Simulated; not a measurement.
## Geometry relaxation of WSi2 (part 1 of 2)

System: WSi2 (I4/mmm, 3 atoms in the cell).
Method: DFT, PBEsol, PAW with the program's default frozen-core files, scalar-relativistic, no spin polarisation.

Its volume is 0.94 times that of the source entry. It belongs to a series of runs on one base structure; here: shape and atoms relaxed at 0.94 of the volume.

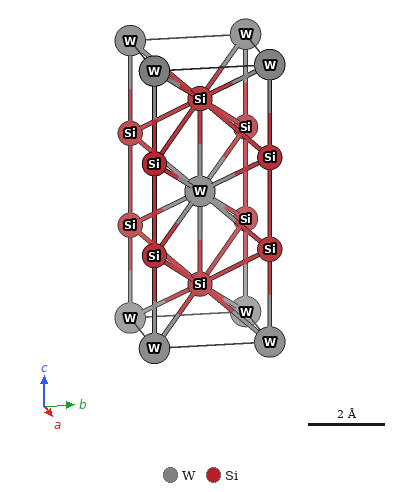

The input geometry (ball-and-stick view of the cell 2 times as large as that of the calculation, set on its symmetry axes, seen slightly off an axis). An atom can appear more than once, as a periodic image.

The input:
```yaml
crystal:
  lattice:
    - [-1.5685695395, 1.5685695395, 3.8282042049]
    - [1.5685695395, -1.5685695395, 3.8282042049]
    - [1.5685695395, 1.5685695395, -3.8282042049]
  atoms:
    - { symbol: W, position: [0.0, 0.0, 0.0] }
    - { symbol: Si, position: [0.3345115677, 0.3345115677, 0.0] }
    - { symbol: Si, position: [-0.3345115677, -0.3345115677, 0.0] }
kpoints:
  mp_grid: { grid: [15, 15, 15] }
scf:
  occupations: { method: fermi_dirac, width: 0.05 }
hamiltonian:
  xc: pbesol
  pseudopotentials: { kind: paw }
output:
  forces: true
  stress: true
  write_density: true
  write_potential: true
  elf: true
  volumetric_format: npy
relax:
  f_tol: 0.005
  max_steps: 30
  cell: { stress_tol: 0.04, fix: [volume] }
```

Run as:
```bash
dft run input.yaml --threads 1 --pin off --max-ram 3072MiB --backend cpu --events-out ev --progress --plain --runs-dir out
```

Log:
```
Engine: dft, x86_64-unknown-linux-gnu
Pseudopotentials: kind: paw
Pseudopotential: W, paw, valence charge 14, recommended cutoff 420 eV (normal), W.paw
Pseudopotential: Si, paw, valence charge 4, recommended cutoff 420 eV (normal), Si.paw
Functional definition: PBEsol
  exchange = pbesol_x
  correlation = pbesol_c
Crystal: 3 atoms, lattice volume = 37.676 Å³
Basis set: ecut = 420 eV, 761 PW (Γ), exchange–correlation on 60×60×60 points (8 copies of the dense FFT grid, shifted against one another)
Bands: 15, of which v1, the nominal top of the filled ones, is band 11 counted from 1 (10 counted from 0)
Symmetry: 16 space group operations
Space group: I4/mmm (ITA 139), of the structure as read, at distance tolerance 3.4e-5 Å
k-points: 288 of 3375
Non-local potential: W, projectors of the file, l = 0: 3, l = 1: 2, l = 2: 2, l = 3: 1
Non-local potential: Si, projectors of the file, l = 0: 2, l = 1: 2, l = 2: 2
PAW form: soft (Blöchl's): semilocal exchange-correlation on the pseudo side does not see the compensation charge
PAW frozen core: W, regenerated for the run's functional, and the local potential with it (the file was generated under x = pbe(κ = 0.804, μ = 0.2195149727645171), c = pbe(β = 0.06672455060314922))
PAW frozen core: Si, regenerated for the run's functional, and the local potential with it (the file was generated under x = pbe(κ = 0.804, μ = 0.2195149727645171), c = pbe(β = 0.06672455060314922))
PAW one-centre angular grid: W, 590 points (default); XC on 64 Gauss nodes
PAW one-centre angular grid: Si, 110 points (default); XC on 64 Gauss nodes
Initial density: superposition of atomic densities (neutral atoms: chi_scale 0, normalization atom), corrected by the library's trained network
Initial wavefunctions: pseudopotential atomic-orbital guess
Functional: x = pbesol(κ = 0.804, μ = 0.12345679012345678), c = pbesol(β = 0.046)
SCF iter   1: F=—  HF=-11500.779643 eV  |F-HF|=—  |Δ(HF+E_count)|=         —  Δρ=4.53e-3  dr2=4.72e-3  ethr=1.77e-3  ⟨swp⟩=5.4  Hψ=25464  notcnv=0
preconditioner: auto → Kerker (q_TF=auto, 2.494 Å⁻¹)  [metal: Δε(μ)=0.009 eV  Ē_g=8.614 eV  σ=0.050 eV  W_gap=0.05  n_scr=10 (ndim 8)  ℏωp=22.6 eV  f_vac=0.000  D(μ)=0.27/eV (n_scr^D=0)]
SCF iter   2: F=—  HF=-11500.778958 eV  |F-HF|=—  |Δ(HF+E_count)|=   6.85e-4  Δρ=2.46e-3  dr2=1.18e-3  ethr=2.14e-5  ⟨swp⟩=1.0  Hψ=6632  notcnv=0
SCF iter   3: F=—  HF=-11500.778795 eV  |F-HF|=—  |Δ(HF+E_count)|=   1.63e-4  Δρ=4.76e-4  dr2=6.96e-5  ethr=5.37e-6  ⟨swp⟩=2.1  Hψ=6189  notcnv=0
SCF iter   4: F=—  HF=-11500.778776 eV  |F-HF|=—  |Δ(HF+E_count)|=   1.94e-5  Δρ=7.44e-5  dr2=1.68e-6  ethr=3.16e-7  ⟨swp⟩=2.2  Hψ=5988  notcnv=0
iter 5 did not close the SCF: its close was put off for the readings that it lacked (scf_convergence_deferred on its scf_iter line)
SCF iter   5: F=-11500.778775 eV  HF=-11500.778775 eV  |F-HF|=1.78e-8  |Δ(HF+E_count)|=   3.81e-7  Δρ=1.02e-5  dr2=3.77e-8  ethr=7.63e-9  ⟨swp⟩=2.0  Hψ=6178  notcnv=0
SCF iter   6: F=-11500.778775 eV  HF=-11500.778775 eV  |F-HF|=1.60e-10  |Δ(HF+E_count)|=   4.53e-9  Δρ=1.05e-6  dr2=3.48e-10  ethr=1.71e-10  ⟨swp⟩=6.0  Hψ=24631  notcnv=0
SCF 1 converged in 6 iterations: F = -11500.778775 eV  dr2 = 3.48e-10
  greatest PAW one-centre occupation: 1.000 electrons in one spin orbital (limit 2), on the W atom at site 0 (counted from 0), in its partial waves of l = 0
relax step   1: F+E_penalty+E_count = -11500.77877530 eV  Δ(F+E_penalty+E_count) = +0.000e0 eV  max|allowed force component| = 1.761e-1 eV/Å  Δτ_max = 0.0000 Å  P = +16.669 GPa  Ω = 37.676 Å³  fix = [volume]  reactions: volume +16.669 GPa  (6 SCF iters, dr2 threshold 1.00e-7 eV, accepted)
Initial density: handed on by an earlier stage of this run
Initial wavefunctions: those handed on with the density
iter 1 solved again at ethr=6.67e-7 eV; its pass at ethr=3.10e-3 eV (dr2=1.47e-4 eV) is discarded
SCF iter   1: F=—  HF=-11500.780828 eV  |F-HF|=—  |Δ(HF+E_count)|=         —  Δρ=7.73e-4  dr2=1.79e-4  ethr=6.67e-7  ⟨swp⟩=2.1  Hψ=26555  notcnv=0
preconditioner: auto → Kerker (q_TF=auto, 2.494 Å⁻¹)  [metal: Δε(μ)=0.018 eV  Ē_g=8.613 eV  σ=0.050 eV  W_gap=0.09  n_scr=10 (ndim 8)  ℏωp=22.6 eV  f_vac=0.000  D(μ)=0.28/eV (n_scr^D=0)]
SCF iter   2: F=—  HF=-11500.780781 eV  |F-HF|=—  |Δ(HF+E_count)|=   4.67e-5  Δρ=4.24e-4  dr2=5.43e-5  ethr=6.67e-7  ⟨swp⟩=1.0  Hψ=4349  notcnv=0
SCF iter   3: F=—  HF=-11500.780758 eV  |F-HF|=—  |Δ(HF+E_count)|=   2.26e-5  Δρ=6.04e-5  dr2=1.61e-6  ethr=2.47e-7  ⟨swp⟩=2.4  Hψ=6677  notcnv=0
SCF iter   4: F=-11500.780758 eV  HF=-11500.780758 eV  |F-HF|=2.68e-8  |Δ(HF+E_count)|=   5.43e-7  Δρ=1.51e-5  dr2=6.27e-8  ethr=1.36e-9  ⟨swp⟩=9.0  Hψ=26638  notcnv=0
SCF 2 converged in 4 iterations: F = -11500.780758 eV  dr2 = 6.27e-8
relax step   2: F+E_penalty+E_count = -11500.78075780 eV  Δ(F+E_penalty+E_count) = -1.983e-3 eV  max|allowed force component| = 5.043e-2 eV/Å  Δτ_max = 0.0054 Å  P = +16.381 GPa  Ω = 37.676 Å³  energy of the carried Pulay correction = +4.004e-18 eV  fix = [volume]  reactions: volume +16.381 GPa  (4 SCF iters, dr2 threshold 3.00e-7 eV, accepted)
iter 1 solved again at ethr=1.14e-7 eV; its pass at ethr=3.10e-3 eV (dr2=2.52e-5 eV) is discarded
SCF iter   1: F=—  HF=-11500.780922 eV  |F-HF|=—  |Δ(HF+E_count)|=         —  Δρ=1.96e-4  dr2=3.04e-5  ethr=1.14e-7  ⟨swp⟩=2.0  Hψ=25815  notcnv=0
preconditioner: auto → Kerker (q_TF=auto, 2.494 Å⁻¹)  [metal: Δε(μ)=0.012 eV  Ē_g=8.613 eV  σ=0.050 eV  W_gap=0.06  n_scr=10 (ndim 8)  ℏωp=22.6 eV  f_vac=0.000  D(μ)=0.28/eV (n_scr^D=0)]
SCF iter   2: F=—  HF=-11500.780915 eV  |F-HF|=—  |Δ(HF+E_count)|=   6.39e-6  Δρ=1.09e-4  dr2=9.49e-6  ethr=1.14e-7  ⟨swp⟩=1.1  Hψ=4417  notcnv=0
SCF iter   3: F=—  HF=-11500.780912 eV  |F-HF|=—  |Δ(HF+E_count)|=   3.47e-6  Δρ=1.98e-5  dr2=3.92e-7  ethr=4.31e-8  ⟨swp⟩=2.3  Hψ=6057  notcnv=0
SCF iter   4: F=-11500.780911 eV  HF=-11500.780911 eV  |F-HF|=3.49e-9  |Δ(HF+E_count)|=   1.34e-7  Δρ=5.37e-6  dr2=8.15e-9  ethr=1.36e-9  ⟨swp⟩=8.8  Hψ=25448  notcnv=0
SCF 3 converged in 4 iterations: F = -11500.780911 eV  dr2 = 8.15e-9
relax step   3: F+E_penalty+E_count = -11500.78091150 eV  Δ(F+E_penalty+E_count) = -1.537e-4 eV  max|allowed force component| = 1.720e-2 eV/Å  Δτ_max = 0.0013 Å  P = +16.373 GPa  Ω = 37.676 Å³  energy of the carried Pulay correction = -2.002e-18 eV  fix = [volume]  reactions: volume +16.373 GPa  (4 SCF iters, dr2 threshold 3.00e-7 eV, accepted)
iter 1 solved again at ethr=2.74e-8 eV; its pass at ethr=3.10e-3 eV (dr2=6.03e-6 eV) is discarded
SCF iter   1: F=—  HF=-11500.780931 eV  |F-HF|=—  |Δ(HF+E_count)|=         —  Δρ=9.13e-5  dr2=7.05e-6  ethr=2.74e-8  ⟨swp⟩=2.0  Hψ=25822  notcnv=0
preconditioner: auto → Kerker (q_TF=auto, 2.494 Å⁻¹)  [metal: Δε(μ)=0.011 eV  Ē_g=8.613 eV  σ=0.050 eV  W_gap=0.05  n_scr=10 (ndim 8)  ℏωp=22.6 eV  f_vac=0.000  D(μ)=0.28/eV (n_scr^D=0)]
SCF iter   2: F=—  HF=-11500.780930 eV  |F-HF|=—  |Δ(HF+E_count)|=   1.23e-6  Δρ=5.11e-5  dr2=2.19e-6  ethr=2.74e-8  ⟨swp⟩=1.1  Hψ=4392  notcnv=0
SCF iter   3: F=—  HF=-11500.780929 eV  |F-HF|=—  |Δ(HF+E_count)|=   7.86e-7  Δρ=9.92e-6  dr2=9.86e-8  ethr=9.93e-9  ⟨swp⟩=2.3  Hψ=6007  notcnv=0
SCF iter   4: F=-11500.780929 eV  HF=-11500.780929 eV  |F-HF|=6.51e-10  |Δ(HF+E_count)|=   3.37e-8  Δρ=2.48e-6  dr2=1.65e-9  ethr=1.95e-10  ⟨swp⟩=8.0  Hψ=24106  notcnv=0
SCF 4 converged in 4 iterations: F = -11500.780929 eV  dr2 = 1.65e-9
relax step   4: F+E_penalty+E_count = -11500.78092913 eV  Δ(F+E_penalty+E_count) = -1.764e-5 eV  max|allowed force component| = 3.848e-6 eV/Å  Δτ_max = 0.0007 Å  P = +16.367 GPa  Ω = 37.676 Å³  energy of the carried Pulay correction = +4.004e-18 eV  fix = [volume]  reactions: volume +16.367 GPa  (4 SCF iters, dr2 threshold 4.29e-8 eV, accepted)
Initial wavefunctions: pseudopotential atomic-orbital guess (no wavefunctions were taken with the density)
iter 1 solved again at ethr=2.02e-8 eV; its pass at ethr=3.10e-3 eV (dr2=4.45e-6 eV) is discarded
SCF iter   1: F=—  HF=-11500.780931 eV  |F-HF|=—  |Δ(HF+E_count)|=         —  Δρ=3.09e-5  dr2=1.01e-8  ethr=2.02e-8  ⟨swp⟩=3.1  Hψ=37581  notcnv=0
SCF iter   2: F=—  HF=-11500.780929 eV  |F-HF|=—  |Δ(HF+E_count)|=   1.98e-6  Δρ=1.57e-5  dr2=2.85e-9  ethr=4.59e-11  ⟨swp⟩=2.0  Hψ=7138  notcnv=0
SCF iter   3: F=—  HF=-11500.780929 eV  |F-HF|=—  |Δ(HF+E_count)|=   3.60e-9  Δρ=3.73e-7  dr2=4.21e-11  ethr=1.29e-11  ⟨swp⟩=1.0  Hψ=4320  notcnv=0
SCF iter   4: F=-11500.780929 eV  HF=-11500.780929 eV  |F-HF|=3.64e-12  |Δ(HF+E_count)|=  7.28e-12  Δρ=1.86e-7  dr2=7.29e-12  ethr=1.00e-12  ⟨swp⟩=6.6  Hψ=20522  notcnv=0
SCF 5 converged in 4 iterations: F = -11500.780929 eV  dr2 = 7.29e-12
relax step   5: F+E_penalty+E_count = -11500.78092905 eV  Δ(F+E_penalty+E_count) = +8.549e-8 eV  max|allowed force component| = 1.140e-5 eV/Å  Δτ_max = 0.0000 Å  P = +16.367 GPa  Ω = 37.676 Å³  fix = [volume]  reactions: volume +16.367 GPa  stress off target by 2.60e-3 GPa on what of the cell is left free  SCF on the basis re-selected at this cell (its energy is not comparable with the rows above)  (4 SCF iters)
```

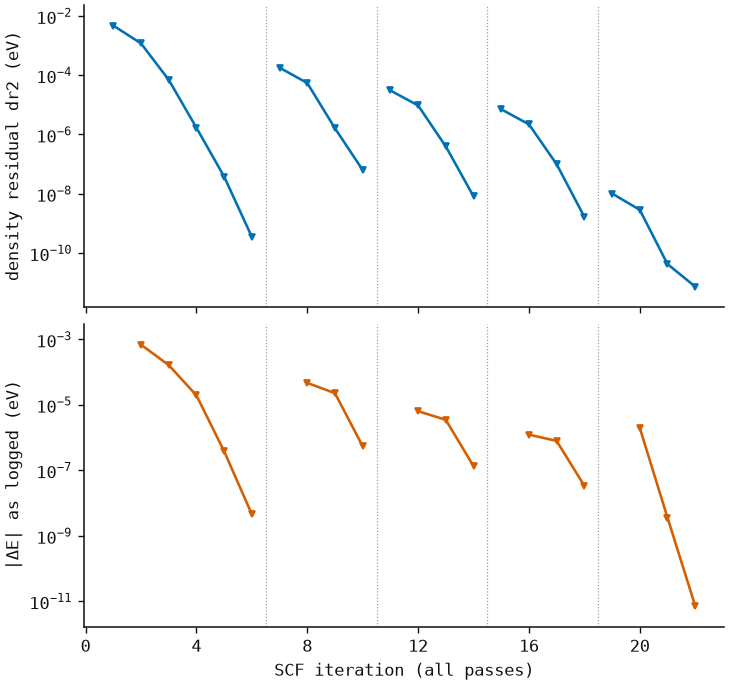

Convergence of the self-consistent field: density residual dr2 and size of the energy change against the SCF iteration. The dotted lines part the SCF passes of the relaxation: geometry steps, rejected trials and re-solves on a re-selected basis. The 5 passes take 4 to 6 iterations each, 22 in all.

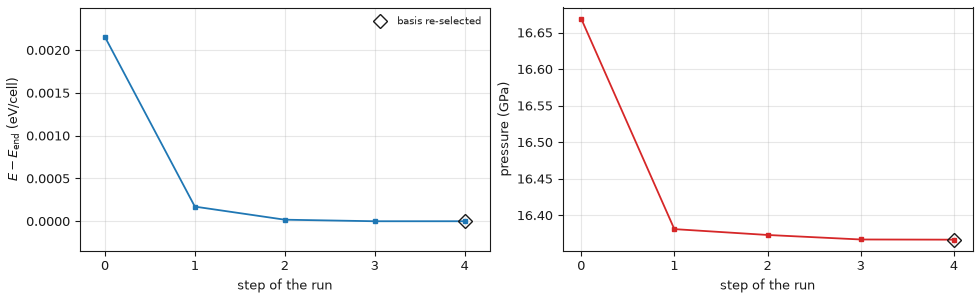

Progress of the relaxation, step by step (the first geometry is step 0 here and step 1 in the log). After 3 geometry steps the energy has fallen by 2.2 meV per cell of the calculation. Largest force component: 0.18 eV/Å at the start, under 0.0001 eV/Å at the end. Pressure: 16.67 GPa at the start and 16.37 GPa at the end. The largest moves relative to the cell, 0.007 Å, are those of Si2 and Si3. W stays in place. Distances before and after: Si2–Si3 2.534 → 2.557 Å. The space group stays I4/mmm (No. 139). A last SCF at the same geometry on a re-selected plane-wave basis shifts the energy by next to nothing (0.0 meV per cell of the calculation). (Atoms are counted from 1 in the order of the input.)

```
basis re-selected at this cell: Δ(F+E_penalty+E_count) = +8.549e-8 eV, ΔP = -0.000 GPa vs the last step (what re-selecting the basis moved, of the pressure what is left beyond the Pulay correction that the steps carried, after the strain that the cell walked since its last selection, with what the two solves' SCF thresholds leave and, on support functions, any second-order correction that the steps lacked; it is no measure of the basis error at this ecutwfc). This SCF's stress stands 2.60e-3 GPa from its target on what of the cell is left free (relax.cell.stress_tol is 4.00e-2 GPa) and its largest allowed force component is 1.14e-5 eV/Å (relax.f_tol is 5.00e-3 eV/Å): within both
SCF converged after 4 iterations
Free energy (F): -11500.780929 eV
Harris-Foulkes:  -11500.780929 eV  (|F-HF|=3.64e-12)
Internal energy: -11500.778747 eV  (E = F + TS)
E sigma→0 (E₀):  -11500.779838 eV
Entropy (-TS):   -0.002182 eV (-0.727 meV/atom)
Fermi energy:    18.040931 eV
--- Per-component energies (eV) ---
  E_band       = -54.486425
  E_kinetic    = 549.013204
  E_local      = -901.992951  (includes V_loc(G=0)·N_el)
  E_nonlocal   = 54.659844
  E_hartree    = 359.883120
  E_xc         = -382.403970
  E_vxc        = -342.536307  (∫ρ·V_xc dr)
  E_paw        = -9434.884546  (= ΣΔE_a)
  E_vpaw       = -133.396425  (= ΣTr[D̂ρ^β])
  E_aug_tail   = -0.000040  (compensation charges beyond the density's cutoff)
  E_ewald      = -1745.338321
  E_core_change = 0.284913  (= ΣΔE_core)
  E_smearing   = -0.002182  (= −TS)
  E_closure    = 0.000000  (closes the sum)
  Σ components = -11500.780929   (vs F -11500.780929, Δ=0.00e0)
--- Forces (eV/Å), atoms counted from 1 ---
  atom   1  W      0.00000000    -0.00000000    -0.00000000
  atom   2  Si     0.00000000    -0.00000000    -0.00001140
  atom   3  Si    -0.00000000    -0.00000000     0.00001140
  max |Σ_I F_I| component: 1.39e-17 eV/Å
--- Stress (GPa, compression-positive) ---
       16.365347       0.000000       0.000000
        0.000000      16.365347       0.000000
        0.000000       0.000000      16.369253
  P = ⅓ Tr σ = 16.3666 GPa (163.666 kbar)
```

Cost: the run behind this (3 atoms in its input) took 1.9 min (wall time) on one thread of Intel Xeon at 2.5 GHz (Skylake/Cascade Lake), with a peak memory of 0.49 GiB. The host was shared with other jobs. The program was a development build.
